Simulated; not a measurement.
Si19O15 (interface cell), 68 atoms, a = 7.68 Å, b = 7.68 Å, c = 19.87 Å, α = 101.81°, β = 89.90°, γ = 90.00°.

Theory: DFT PBE, scalar-relativistic, plane waves, PAW.

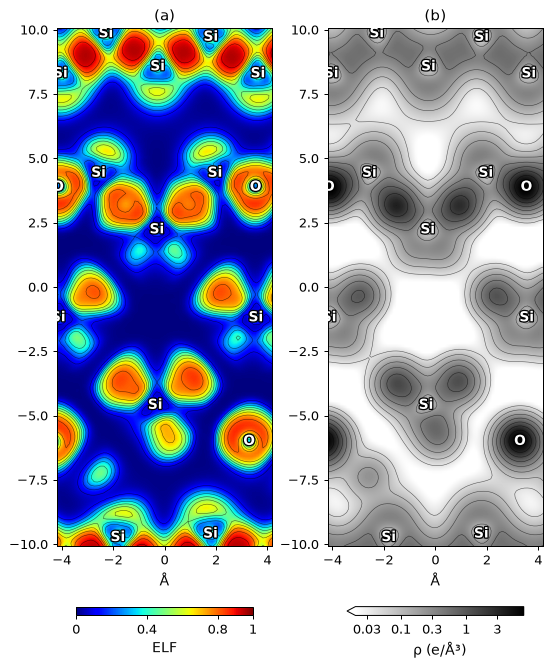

Si19O15 (interface cell). (a) ELF; (b) valence electron density on the (100) plane of the calculation cell.

The density is the valence pseudo-density of a PAW calculation; it isn't the true density close to the nuclei.

Q: Describe what can be read from this map.

A:
- Atoms in the plane: Si and O.
- Atoms just off the plane (O, 0.5 Å away) can leave unmarked features too.
- Si–Si (2.32 Å): ρ at the midpoint is about 0.6 e/Å³; the ELF peaks at about 0.95 between the atoms (localised, covalent bonding).
- Si–O (1.67 Å): the density is about 1.1 e/Å³ at the midpoint; the ELF peaks at about 0.85 between the atoms; a polar covalent bond.
- Si–Si (2.36 Å): ρ at the midpoint is about 0.57 e/Å³; the ELF peaks at about 0.95 between the atoms; localised, covalent bonding.
- Si–Si (2.38 Å): ρ at the midpoint is about 0.54 e/Å³; the ELF peaks at about 0.95 between the atoms (localised, covalent bonding).
- The density dies away to nearly zero in the voids.
- The ELF also peaks beside O, away from the bonds: lone-pair regions.

Q: Metal or insulator at this level of theory?

A: It is gapped, with a Kohn–Sham gap of 1.1 eV on the k-point mesh (the band edges may lie off the mesh, which would make the gap smaller).

Timing: the PBE single point behind this (68 atoms in its input) took 32 min (wall time) on 8 threads of Intel Xeon Platinum 8375C (Ice Lake), with a peak memory of 8.4 GiB. Launch command: `dft run input.yaml --threads 8 --pin off --max-ram 32768MiB --backend cpu --events-out ev --progress --plain --runs-dir out`. The host was shared, so the time is rough. The program was a development build.
